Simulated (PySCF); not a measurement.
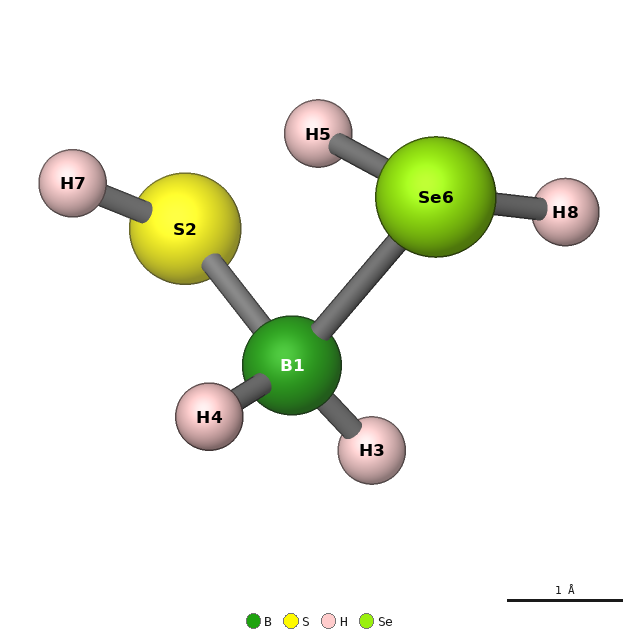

Orthographic view with a scale bar. The computed structure is the end point of a PBE0-D4/def2-TZVP saddle-point search.

Write Cartesian coordinates in Å in the frame of the picture: x to the right, y up, z towards the viewer, origin at the mean of the atomic positions.

```xyz
8
BH5SSe
B   -0.13  -0.81   0.10
S   -1.06   0.39  -1.15
H    0.57  -1.55  -0.52
H   -0.85  -1.25   0.94
H    0.10   1.22  -0.21
Se   1.13   0.67   1.05
H   -2.05   0.79  -0.33
H    2.27   0.54   0.12
```

Time and hardware: the calculation behind this (8 atoms in its input) took 38 s of wall time on 4 threads of Arm Neoverse V2. The host was shared, so the time is rough.
